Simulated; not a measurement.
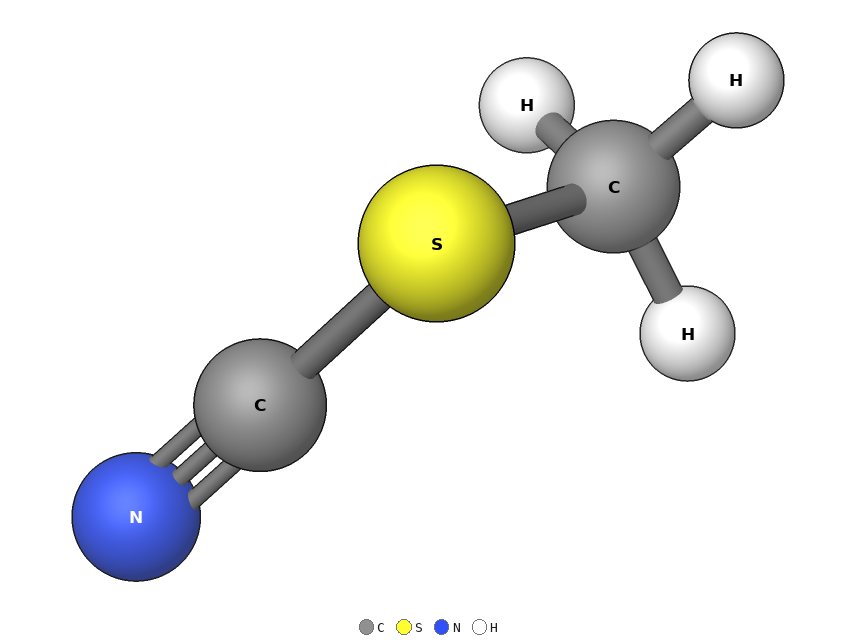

The picture shows the input geometry.

Input:

```yaml
crystal:
  periodic: [false, false, false]
  atoms:
    - {symbol: C, position_ang: [-0.605077, 0.701595, -0.225643]}
    - {symbol: S, position_ang: [0.744941, 0.348855, 0.926058]}
    - {symbol: C, position_ang: [1.122604, -1.213608, 0.439020]}
    - {symbol: N, position_ang: [1.404951, -2.289624, 0.125892]}
    - {symbol: H, position_ang: [-0.249127, 0.662032, -1.252954]}
    - {symbol: H, position_ang: [-0.928607, 1.715091, 0.012756]}
    - {symbol: H, position_ang: [-1.428486, 0.007559, -0.070928]}
basis:
  gaussian: {orbitals: "6-31G*"}
hamiltonian: {xc: {name: PBE}}
md: {timestep: 1 fs, n_steps: 20, ensemble: nvt_langevin, temperature: 300, initial_velocities: maxwell_boltzmann, friction: 0.01, seed: 61}
```

It was started with:

```sh
dft run in.yaml --threads 2 --pin off --events-out ev --progress --plain --max-ram 4352MiB
```

Output (its end):

```
mean field -14437.65232521 eV, -530.5739367591 hartree, gradient 1.5e-5 eV, S^2 0.000000; 1 other end points of the search recorded, 0 dependent functions left out
the calculation of the forces begins
reference -14437.65234750 eV, -530.5739375783 hartree; 19, 19 occupied and 51, 51 virtual orbitals, 848 factors
md step    20: t =    20.00 fs  T =   184.8 K  F+E_penalty+E_count = -14437.65232521 eV  E_kin = 0.167186 eV  (28 SCF iters)
Total energy: -14437.65234750 eV, -530.5739375783 hartree
Atom 0 at    -0.692924     0.597490    -0.225723 Å, force     0.927924     0.695096     1.544752 eV/Å
Atom 1 at     0.735292     0.370568     0.962906 Å, force    -0.003326    -0.913815    -0.514698 eV/Å
Atom 2 at     1.148658    -1.214989     0.423151 Å, force     0.285006    -0.916112    -0.210644 eV/Å
Atom 3 at     1.405323    -2.308265     0.015186 Å, force    -0.278179     1.403182     0.564621 eV/Å
Atom 4 at    -0.330666     0.379604    -1.208366 Å, force    -0.042449    -0.345568    -0.938409 eV/Å
Atom 5 at    -0.864186     1.661194    -0.100178 Å, force    -0.390866     0.589686    -0.265741 eV/Å
Atom 6 at    -1.541476     0.046021     0.149102 Å, force    -0.498109    -0.512467    -0.179881 eV/Å
Dipole moment:    -0.469073     0.676440    -0.040951 e Å
```

The run converged.

The run behind this (7 atoms in its input) needed 19 s on 2 threads of Arm Neoverse V1. The host was shared with other jobs. The program was a development build.
